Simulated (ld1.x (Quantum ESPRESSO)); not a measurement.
# Potentials for Mg that differ in a few settings

Aim: generate and test one potential in full, then change a few of its settings and see what happens to hardness, ghosts and transferability.

Program: ld1.x (Quantum ESPRESSO) 7.5. Reference atom: PBE, scalar-relativistic, spherical and spin-unpolarised. All values are calculated.

## (1) Starting point

The settings as typed:

| Quantity | Value |
| --- | --- |
| element | magnesium (Mg, Z = 12) |
| type | PAW |
| frozen core | [Ne] |
| valence charge | 2 |
| reference configuration | 3s2 3p0 |
| partial waves | 3s (bound): rcut 2.60, rcutus 3.00 bohr; 3s channel at -0.05 Ry: rcut 2.60, rcutus 3.00 bohr; 3p (bound, empty): rcut 2.35, rcutus 2.70 bohr; 3p channel at -0.08 Ry: rcut 2.35, rcutus 2.70 bohr |
| local potential | all-electron potential smoothed inside 2.85 bohr (lloc = -1) |
| core correction | Bessel-smoothed model core inside 2.40 bohr |
| augmentation charge | PSQ, inside the norm-conserving radii |

An earlier all-electron run gives the scale for the radii.

All-electron outer shells of the reference configuration (PBE, scalar-relativistic, ld1.x):

```json
{"shell": "2s", "level (eV)": "-79.85", "outermost node (bohr)": "0.18", "outermost maximum (bohr)": "0.54"}
{"shell": "2p", "level (eV)": "-46.61", "outermost node (bohr)": "–", "outermost maximum (bohr)": "0.48"}
{"shell": "3s", "level (eV)": "-4.70", "outermost node (bohr)": "0.90", "outermost maximum (bohr)": "2.56"}
{"shell": "3p", "level (eV)": "-1.33", "outermost node (bohr)": "0.96", "outermost maximum (bohr)": "3.46"}
```

## (2) Generation of the first potential

Input file Mg.in:

```
 &input
   title='Mg', zed=12., rel=1, dft='PBE', iswitch=3,
   config='[Ne] 3s2 3p0',
   nld=2, rlderiv=3.25, eminld=-2.0, emaxld=5.0, deld=0.02
 /
 &inputp
   pseudotype=3, lpaw=.true., tm=.true., lloc=-1, rcloc=2.85,
   nlcc=.true., new_core_ps=.true., rcore=2.40,
   which_augfun='PSQ', rmatch_augfun_nc=.true.,
   file_pseudopw='Mg.UPF', file_wfcaegen='ae.wfc', file_wfcncgen='nc.wfc', file_beta='beta', file_chi='chi', file_wfcusgen='us.wfc'
 /
4
3S  1  0   2.00   0.00  2.60  3.00  0.0
3S  1  0   0.00  -0.05  2.60  3.00  0.0
3P  2  1   0.00   0.00  2.35  2.70  0.0
3P  2  1   0.00  -0.08  2.35  2.70  0.0
 &test
   configts(1)='3s2 3p0'
 /
```

Command:

```bash
ld1.x < Mg.in > Mg.out
```

The output, Mg.out (without the banner and most projector matrices):

```text
     Program LD1 v.7.5
     --------------------------- All-electron run ----------------------------

     Mg
     scalar relativistic calculation

     atomic number is 12.00
     dft =PBE   lsd =0 sic =0 latt =0  beta=0.20 tr2=1.0E-14
     Exchange-correlation= PBE
                           (   1   4   3   4   0   0   0)
     mesh =1129 r(mesh) = 100.99726 a.u. xmin = -7.00 dx = 0.01250
     1 Ry =  13.60569312 eV, c = 137.03599908

     n l     nl                  e(Ry)          e(Ha)          e(eV)
     1 0     1S 1( 2.00)       -92.5826       -46.2913     -1259.6501
     2 0     2S 1( 2.00)        -5.8685        -2.9343       -79.8453
     2 1     2P 1( 6.00)        -3.4260        -1.7130       -46.6137
     3 0     3S 1( 2.00)        -0.3458        -0.1729        -4.7054
     3 1     3P 1( 0.00)        -0.0978        -0.0489        -1.3300

     final scf error:  8.4E-15 reached in  33 iterations

     Etot =    -400.560618 Ry,    -200.280309 Ha,   -5449.904849 eV

     Ekin =     401.022627 Ry,     200.511314 Ha,    5456.190804 eV
     Encl =    -960.774890 Ry,    -480.387445 Ha,  -13072.008314 eV
     Eh   =     191.866635 Ry,      95.933317 Ha,    2610.478556 eV
     Exc  =     -32.674991 Ry,     -16.337495 Ha,    -444.565895 eV

     normalization and overlap integrals

     s(1S/1S) =  1.000000  <r> =   0.1306  <r2> =    0.0230  r(max) =   0.0854
     s(2S/2S) =  1.000000  <r> =   0.6972  <r2> =    0.5856  r(max) =   0.5434
     s(2P/2P) =  1.000000  <r> =   0.6894  <r2> =    0.6113  r(max) =   0.4796
     s(3S/3S) =  1.000000  <r> =   3.1504  <r2> =   11.6544  r(max) =   2.5602
     s(3P/3P) =  1.000000  <r> =   4.5936  <r2> =   25.5117  r(max) =   3.4559

     ------------------------ End of All-electron run ------------------------

     --------------------- Generating PAW atomic setup --------------------

      Generating local potential from pseudized AE potential:
      Matching radius rcloc =   2.8500

      Local pseudo, rcloc= 2.829 Estimated cut-off energy=     2.94 Ry

      Computing core charge for nlcc:

       r > 2.41 : true rho core
      Core charge pseudized with two Bessel functions
      Integrated core pseudo-charge :   0.52
      Wfc-us  3S rcutus= 2.975  Estimated cut-off energy=     5.22 Ry
      Wfc-us  3S rcutus= 2.975  Estimated cut-off energy=     5.92 Ry
      Wfc-us  3P rcutus= 2.691  Estimated cut-off energy=     9.97 Ry
      Wfc-us  3P rcutus= 2.691  Estimated cut-off energy=     9.99 Ry

     Required augmentation: PSQ   radius:    3.000000

     Q pseudized with Bessel functions
     Expected ecutrho=      49.5838 due to l1=  1   l2=  1

     Estimated PAW energy =  -33.506410 Ryd

     The PAW screened D coefficients
     0.34793     0.26892     0.00000     0.00000
     0.26892     0.20842     0.00000     0.00000
     0.00000     0.00000     0.03493     0.04285
     0.00000     0.00000     0.04285     0.05257

     The PAW descreened D coefficients (US)
     0.17733     0.13196     0.00000     0.00000
     0.13196     0.09843     0.00000     0.00000
     0.00000     0.00000     0.05692     0.06974
     0.00000     0.00000     0.06974     0.08545

     ------------------- End of pseudopotential generation -------------------

     [... the all-electron block is printed once more ...]


     Computing logarithmic derivative in   3.26697
     Computing logarithmic derivative in   3.26697
     Computing the partial wave expansion
     R is outside the sphere for l=    0 j= 0.00
     R is outside the sphere for l=    0 j= 0.00
     R is outside the sphere for l=    1 j= 0.00
     R is outside the sphere for l=    1 j= 0.00

     ---------------------- Testing the pseudopotential ----------------------

     Mg
     scalar relativistic calculation

     atomic number is 12.00   valence charge is  2.00
     dft = SLA  PW   PBX  PBC   lsd =0 sic =0 latt =0  beta=0.20 tr2=1.0E-14
     mesh =1129 r(mesh) = 100.99726 xmin = -7.00 dx = 0.01250

     n l     nl             e AE (Ry)        e PS (Ry)    De AE-PS (Ry)
     1 0     3S   1( 2.00)       -0.34584       -0.34584        0.00000
     2 1     3P   1( 0.00)       -0.09776       -0.09776        0.00000

     eps = 4.3E-17  iter =  3

     Etot =    -400.560618 Ry,    -200.280309 Ha,   -5449.904849 eV
     Etotps =   -33.506410 Ry,     -16.753205 Ha,    -455.877938 eV

     Ekin =       2.619366 Ry,       1.309683 Ha,      35.638294 eV
     Encl =      -4.600994 Ry,      -2.300497 Ha,     -62.599719 eV
     Ehrt =       1.150208 Ry,       0.575104 Ha,      15.649379 eV
     Ecxc =     -32.674990 Ry,     -16.337495 Ha,    -444.565892 eV
     (Ecc =      -0.259380 Ry,      -0.129690 Ha,      -3.529039 eV)

     ---------------------- End of pseudopotential test ----------------------
```

It took 2.6 s on 1 thread, shared host. (Generation and the later configuration tests together.)

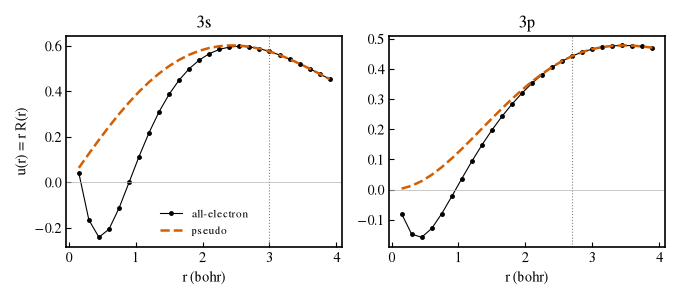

All-electron and pseudo partial waves (3s, 3p), with the matching radii dotted. The curves join 26 sampled radii.

## (3) Transferability test

Input file Mg.test.in:

```
 &input
   title='Mg', zed=12., rel=1, dft='PBE', iswitch=2,
   config='[Ne] 3s2 3p0'
 /
 &test
   file_pseudo='Mg.UPF', nconf=6,
   configts(1)='3s2 3p0',
   configts(2)='3s1 3p0',
   configts(3)='3s1.5 3p0',
   configts(4)='3s1 3p1',
   configts(5)='3s0 3p1',
   configts(6)='3s0 3p2'
 /
```

Command:

```bash
ld1.x < Mg.test.in > Mg.test.out
```

Mg.test.out, the pseudopotential blocks:

```text
     ---------------------- Testing the pseudopotential ----------------------

     Mg
     scalar relativistic calculation

     atomic number is 12.00   valence charge is  2.00
     dft =SLA  PW   PBX  PBC   lsd =0 sic =0 latt =0  beta=0.20 tr2=1.0E-14
     mesh =1129 r(mesh) = 100.99726 xmin = -7.00 dx = 0.01250

     n l     nl             e AE (Ry)        e PS (Ry)    De AE-PS (Ry)
     1 0     3S   1( 2.00)       -0.34584       -0.34584        0.00000
     2 1     3P   1( 0.00)       -0.09776       -0.09776        0.00000

     eps = 4.4E-17  iter =  3

     Etot =    -400.560618 Ry,    -200.280309 Ha,   -5449.904850 eV
     Etotps =   -33.506410 Ry,     -16.753205 Ha,    -455.877938 eV

     Ekin =       2.619366 Ry,       1.309683 Ha,      35.638294 eV
     Encl =      -4.600994 Ry,      -2.300497 Ha,     -62.599719 eV
     Ehrt =       1.150208 Ry,       0.575104 Ha,      15.649379 eV
     Ecxc =     -32.674990 Ry,     -16.337495 Ha,    -444.565892 eV
     (Ecc =      -0.259380 Ry,      -0.129690 Ha,      -3.529039 eV)

     ---------------------- End of pseudopotential test ----------------------

     ---------------------- Testing the pseudopotential ----------------------

     Mg
     scalar relativistic calculation

     atomic number is 12.00   valence charge is  2.00
     dft =SLA  PW   PBX  PBC   lsd =0 sic =0 latt =0  beta=0.20 tr2=1.0E-14
     mesh =1129 r(mesh) = 100.99726 xmin = -7.00 dx = 0.01250

     n l     nl             e AE (Ry)        e PS (Ry)    De AE-PS (Ry)
     1 0     3S   1( 1.00)       -0.83627       -0.83707        0.00080
     2 1     3P   1( 0.00)       -0.51801       -0.51851        0.00050

     eps = 8.8E-15  iter = 10

     Etot =    -399.975562 Ry,    -199.987781 Ha,   -5441.944747 eV
     Etotps =   -32.921056 Ry,     -16.460528 Ha,    -447.913790 eV
     dEtot_ae =       0.585057 Ry
     dEtot_ps =       0.585354 Ry,   Delta E=      -0.000297 Ry

     Ekin =       1.786560 Ry,       0.893280 Ha,      24.307393 eV
     Encl =      -2.760202 Ry,      -1.380101 Ha,     -37.554463 eV
     Ehrt =       0.323478 Ry,       0.161739 Ha,       4.401145 eV
     Ecxc =     -32.270893 Ry,     -16.135446 Ha,    -439.067865 eV
     (Ecc =      -0.259380 Ry,      -0.129690 Ha,      -3.529039 eV)

     ---------------------- End of pseudopotential test ----------------------

     ---------------------- Testing the pseudopotential ----------------------

     Mg
     scalar relativistic calculation

     atomic number is 12.00   valence charge is  2.00
     dft =SLA  PW   PBX  PBC   lsd =0 sic =0 latt =0  beta=0.20 tr2=1.0E-14
     mesh =1129 r(mesh) = 100.99726 xmin = -7.00 dx = 0.01250

     n l     nl             e AE (Ry)        e PS (Ry)    De AE-PS (Ry)
     1 0     3S   1( 1.50)       -0.58208       -0.58230        0.00022
     2 1     3P   1( 0.00)       -0.29702       -0.29712        0.00009

     eps = 6.0E-15  iter = 10

     Etot =    -400.329531 Ry,    -200.164766 Ha,   -5446.760747 eV
     Etotps =   -33.275272 Ry,     -16.637636 Ha,    -452.733136 eV
     dEtot_ae =       0.231087 Ry
     dEtot_ps =       0.231139 Ry,   Delta E=      -0.000051 Ry

     Ekin =       2.298284 Ry,       1.149142 Ha,      31.269741 eV
     Encl =      -3.779889 Ry,      -1.889944 Ha,     -51.428006 eV
     Ehrt =       0.688505 Ry,       0.344252 Ha,       9.367581 eV
     Ecxc =     -32.482171 Ry,     -16.241086 Ha,    -441.942453 eV
     (Ecc =      -0.259380 Ry,      -0.129690 Ha,      -3.529039 eV)

     ---------------------- End of pseudopotential test ----------------------

     ---------------------- Testing the pseudopotential ----------------------

     Mg
     scalar relativistic calculation

     atomic number is 12.00   valence charge is  2.00
     dft =SLA  PW   PBX  PBC   lsd =0 sic =0 latt =0  beta=0.20 tr2=1.0E-14
     mesh =1129 r(mesh) = 100.99726 xmin = -7.00 dx = 0.01250

     n l     nl             e AE (Ry)        e PS (Ry)    De AE-PS (Ry)
     1 0     3S   1( 1.00)       -0.41683       -0.41707        0.00024
     2 1     3P   1( 1.00)       -0.15220       -0.15222        0.00002

     eps = 5.7E-15  iter = 10

     Etot =    -400.304013 Ry,    -200.152006 Ha,   -5446.413551 eV
     Etotps =   -33.249697 Ry,     -16.624848 Ha,    -452.385172 eV
     dEtot_ae =       0.256606 Ry
     dEtot_ps =       0.256714 Ry,   Delta E=      -0.000108 Ry

     Ekin =       2.219912 Ry,       1.109956 Ha,      30.203445 eV
     Encl =      -3.911877 Ry,      -1.955938 Ha,     -53.223798 eV
     Ehrt =       0.998725 Ry,       0.499363 Ha,      13.588348 eV
     Ecxc =     -32.556457 Ry,     -16.278229 Ha,    -442.953168 eV
     (Ecc =      -0.259380 Ry,      -0.129690 Ha,      -3.529039 eV)

     ---------------------- End of pseudopotential test ----------------------

     ---------------------- Testing the pseudopotential ----------------------

     Mg
     scalar relativistic calculation

     atomic number is 12.00   valence charge is  2.00
     dft =SLA  PW   PBX  PBC   lsd =0 sic =0 latt =0  beta=0.20 tr2=1.0E-14
     mesh =1129 r(mesh) = 100.99726 xmin = -7.00 dx = 0.01250

     n l     nl             e AE (Ry)        e PS (Ry)    De AE-PS (Ry)
     1 0     3S   1( 0.00)       -0.89735       -0.89925        0.00190
     2 1     3P   1( 1.00)       -0.57386       -0.57466        0.00079

     eps = 5.8E-16  iter = 10

     Etot =    -399.654539 Ry,    -199.827269 Ha,   -5437.577007 eV
     Etotps =   -32.599434 Ry,     -16.299717 Ha,    -443.537891 eV
     dEtot_ae =       0.906080 Ry
     dEtot_ps =       0.906977 Ry,   Delta E=      -0.000897 Ry

     Ekin =       1.275478 Ry,       0.637739 Ha,      17.353759 eV
     Encl =      -1.972400 Ry,      -0.986200 Ha,     -26.835864 eV
     Ehrt =       0.263008 Ry,       0.131504 Ha,       3.578401 eV
     Ecxc =     -32.165520 Ry,     -16.082760 Ha,    -437.634187 eV
     (Ecc =      -0.259380 Ry,      -0.129690 Ha,      -3.529039 eV)

     ---------------------- End of pseudopotential test ----------------------

     ---------------------- Testing the pseudopotential ----------------------

     Mg
     scalar relativistic calculation

     atomic number is 12.00   valence charge is  2.00
     dft =SLA  PW   PBX  PBC   lsd =0 sic =0 latt =0  beta=0.20 tr2=1.0E-14
     mesh =1129 r(mesh) = 100.99726 xmin = -7.00 dx = 0.01250

     n l     nl             e AE (Ry)        e PS (Ry)    De AE-PS (Ry)
     1 0     3S   1( 0.00)       -0.47341       -0.47421        0.00080
     2 1     3P   1( 2.00)       -0.19565       -0.19573        0.00009

     eps = 4.3E-15  iter = 11

     Etot =    -400.032669 Ry,    -200.016334 Ha,   -5442.721728 eV
     Etotps =   -32.977929 Ry,     -16.488965 Ha,    -448.687588 eV
     dEtot_ae =       0.527950 Ry
     dEtot_ps =       0.528481 Ry,   Delta E=      -0.000531 Ry

     Ekin =       1.780651 Ry,       0.890325 Ha,      24.226989 eV
     Encl =      -3.196652 Ry,      -1.598326 Ha,     -43.492664 eV
     Ehrt =       0.900980 Ry,       0.450490 Ha,      12.258455 eV
     Ecxc =     -32.462908 Ry,     -16.231454 Ha,    -441.680367 eV
     (Ecc =      -0.259380 Ry,      -0.129690 Ha,      -3.529039 eV)

     ---------------------- End of pseudopotential test ----------------------
```

Energies count from the reference configuration 3s2 3p0; the error is all-electron less pseudo.

| valence configuration | charge | ΔE all-electron (eV) | error AE − PS (meV) |
| --- | --- | --- | --- |
| 3s1 3p0 | +1 | 7.960 | -4.0 |
| 3s1.5 3p0 | +0.5 | 3.144 | -0.7 |
| 3s1 3p1 | 0 | 3.491 | -1.5 |
| 3s0 3p1 | +1 | 12.328 | -12 |
| 3s0 3p2 | 0 | 7.183 | -7.2 |

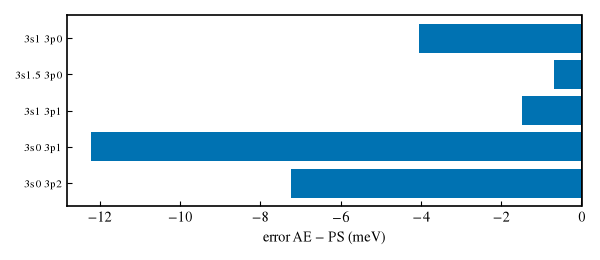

Error of the potential in each test configuration.

## (4) Scattering by logarithmic derivatives

Taken from the files of the generation run. The phase is arctan(r·u′/u) with u = r·R, unwrapped, with energies in Ry. A pole is an energy at which the radial function vanishes at the test radius. The pseudo phase is shifted by a multiple of π to meet the all-electron one at the reference energy. Levels narrower than the energy grid can be missing from the poles. The last column is the largest difference on the grid between −1 and +1 Ry.

```tsv
channel	radius (bohr)	reference (Ry)	poles AE	poles PS	window around the reference with phases within 0.05 rad (Ry)	largest difference near zero (rad)
s	3.27	-0.35	0.43, 4.78	0.42, 3.61	below 1.8	0.001
p	3.27	-0.10	1.04	1.03, 4.51	below 2.2	0.002
```

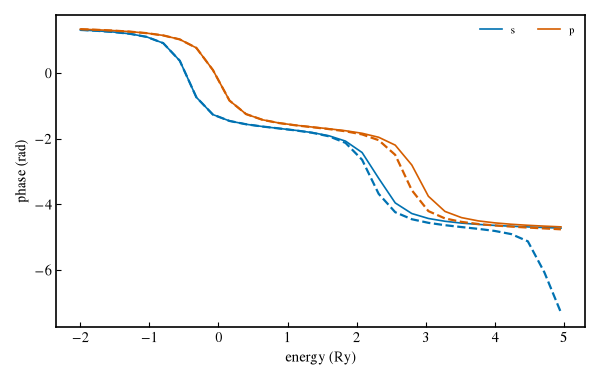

Phases by channel: all-electron solid, pseudo dashed.

## (5) Plane-wave convergence, by spherical Bessel functions

This step uses the generator's waves and projectors in a separate script. Basis: spherical Bessel functions vanishing at 20 bohr, q² up to the cutoff; potential fixed at the reference.

All-electron valence levels (Ry): 3s -0.3458, 3p -0.0978. The lowest levels of each channel (Ry) by cutoff; the last column sums, over occupied levels, occupation times the distance from the level at 400 Ry. A positive value at high cutoff is not a bound level.

| cutoff (Ry) | s #1 | p #1 | d #1 | f #1 | Σ f·Δε (mRy) |
| --- | --- | --- | --- | --- | --- |
| 6 | -0.3458 | -0.0977 | 0.0533 | 0.1080 | 0.1 |
| 8 | -0.3458 | -0.0977 | 0.0533 | 0.1080 | 0.0 |
| 10 | -0.3458 | -0.0977 | 0.0533 | 0.1080 | 0.0 |
| 400 | -0.3458 | -0.0977 | 0.0533 | 0.1080 | 0.0 |

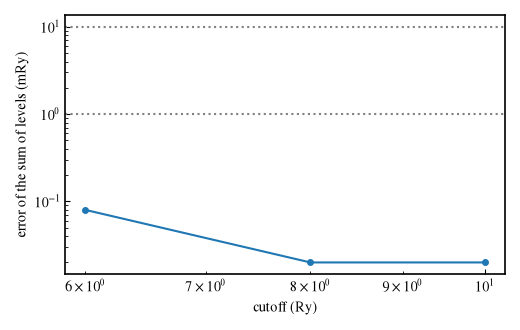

Occupation-weighted error of the valence levels against the cutoff; the dotted lines mark 10 and 1 mRy.

The sum stays within 10 mRy from 6 Ry or less and within 1 mRy from 6 Ry or less. The sum leaves out empty levels, which can need more. Ghost test: no level below the all-electron spectrum of its channel (s, p, d, f tested).

## (6) Now with waves 3p channel at 0.32 Ry: rcut 2.35, rcutus 2.70 bohr

Edit Mg.in of step 2 so:

```diff
@@ -15,3 +15,3 @@
 3P  2  1   0.00   0.00  2.35  2.70  0.0
-3P  2  1   0.00  -0.08  2.35  2.70  0.0
+3P  2  1   0.00   0.32  2.35  2.70  0.0
  &test
```

Command:

```bash
ld1.x < Mg.in > Mg.out
```

What the program wrote to Mg.out (without the banner and most projector matrices):

```text
     Program LD1 v.7.5
     [... all-electron run as in step 2 ...]


     --------------------- Generating PAW atomic setup --------------------

      Generating local potential from pseudized AE potential:
      Matching radius rcloc =   2.8500

      Local pseudo, rcloc= 2.829 Estimated cut-off energy=     2.94 Ry

      Computing core charge for nlcc:

       r > 2.41 : true rho core
      Core charge pseudized with two Bessel functions
      Integrated core pseudo-charge :   0.52
      Wfc-us  3S rcutus= 2.975  Estimated cut-off energy=     5.22 Ry
      Wfc-us  3S rcutus= 2.975  Estimated cut-off energy=     5.92 Ry
      Wfc-us  3P rcutus= 2.691  Estimated cut-off energy=     9.97 Ry
      Wfc-us  3P rcutus= 2.691  Estimated cut-off energy=    10.62 Ry

     Required augmentation: PSQ   radius:    3.000000

     Q pseudized with Bessel functions
     Expected ecutrho=      49.7489 due to l1=  1   l2=  1

     Estimated PAW energy =  -33.506410 Ryd

     The PAW screened D coefficients
     0.34793     0.26892     0.00000     0.00000
     0.26892     0.20842     0.00000     0.00000
     0.00000     0.00000     0.03493     0.04566
     0.00000     0.00000     0.04566     0.05985

     The PAW descreened D coefficients (US)
     0.17733     0.13196     0.00000     0.00000
     0.13196     0.09843     0.00000     0.00000
     0.00000     0.00000     0.05692     0.07259
     0.00000     0.00000     0.07259     0.09279

     ------------------- End of pseudopotential generation -------------------

     [... all-electron run as in step 2 ...]


     Computing logarithmic derivative in   3.26697
     Computing logarithmic derivative in   3.26697
     Computing the partial wave expansion
     R is outside the sphere for l=    0 j= 0.00
     R is outside the sphere for l=    0 j= 0.00
     R is outside the sphere for l=    1 j= 0.00
     R is outside the sphere for l=    1 j= 0.00

     ---------------------- Testing the pseudopotential ----------------------

     Mg
     scalar relativistic calculation

     atomic number is 12.00   valence charge is  2.00
     dft = SLA  PW   PBX  PBC   lsd =0 sic =0 latt =0  beta=0.20 tr2=1.0E-14
     mesh =1129 r(mesh) = 100.99726 xmin = -7.00 dx = 0.01250

     n l     nl             e AE (Ry)        e PS (Ry)    De AE-PS (Ry)
     1 0     3S   1( 2.00)       -0.34584       -0.34584        0.00000
     2 1     3P   1( 0.00)       -0.09776       -0.09776        0.00000

     eps = 4.3E-17  iter =  3

     Etot =    -400.560618 Ry,    -200.280309 Ha,   -5449.904849 eV
     Etotps =   -33.506410 Ry,     -16.753205 Ha,    -455.877938 eV

     Ekin =       2.619366 Ry,       1.309683 Ha,      35.638294 eV
     Encl =      -4.600994 Ry,      -2.300497 Ha,     -62.599719 eV
     Ehrt =       1.150208 Ry,       0.575104 Ha,      15.649379 eV
     Ecxc =     -32.674990 Ry,     -16.337495 Ha,    -444.565892 eV
     (Ecc =      -0.259380 Ry,      -0.129690 Ha,      -3.529039 eV)

     ---------------------- End of pseudopotential test ----------------------
```

It took 2.6 s on 1 thread, shared host. (Generation and the later configuration tests together.)

The new file went through the configuration test as well (its log is not shown).

The tests as a table, with energies relative to 3s2 3p0.

| valence configuration | charge | ΔE all-electron (eV) | error AE − PS (meV) |
| --- | --- | --- | --- |
| 3s1 3p0 | +1 | 7.960 | -4.0 |
| 3s1.5 3p0 | +0.5 | 3.144 | -0.7 |
| 3s1 3p1 | 0 | 3.491 | -1.5 |
| 3s0 3p1 | +1 | 12.328 | -13 |
| 3s0 3p2 | 0 | 7.183 | -7.6 |

Against the first potential, the loose cutoff stays at 6 Ry or less, the largest test error goes from -12 to -13 meV and there is no bound ghost.

## (7) All runs side by side

Cutoffs, loose and tight: the cutoffs (Ry, on a coarse ladder) from which the occupation-weighted sum of valence levels, in a spherical-Bessel basis at the reference potential, stays within 10 and 1 mRy of its value at 400 Ry; empty and scattering waves don't count. The number of plane waves in a given cell goes as the cutoff to the power 3/2; it is given for the loose cutoff, relative to the first potential. Test errors are all-electron less pseudo. The phase difference is the largest within 1 Ry of zero, over the channels with partial waves.

| change | outcome | cutoff, loose | cutoff, tight | plane waves, relative | bound ghosts | largest test error (meV) | phase difference near zero (rad) | lowest overlap eigenvalue (Bessel basis) |
| --- | --- | --- | --- | --- | --- | --- | --- | --- |
| first potential | generated | 6 Ry or less | 6 Ry or less | 1.00 | none | -12 | 0.002 | 0.490 |
| waves 3p channel at 0.32 Ry: rcut 2.35, rcutus 2.70 bohr | generated | 6 Ry or less | 6 Ry or less | 1.00 | none | -13 | 0.001 | 0.490 |

**Reading.** Among those with the same tests, the first potential has the smallest worst error, -12 meV.

The first potential by itself. By total energies transferability is good: the largest error is 12 meV on 12.3 eV, for 3s0 3p1. It counts as soft on the atom at that tolerance, with 6 Ry or less needed at the looser tolerance. The Bessel-basis test finds no level below the valence levels.
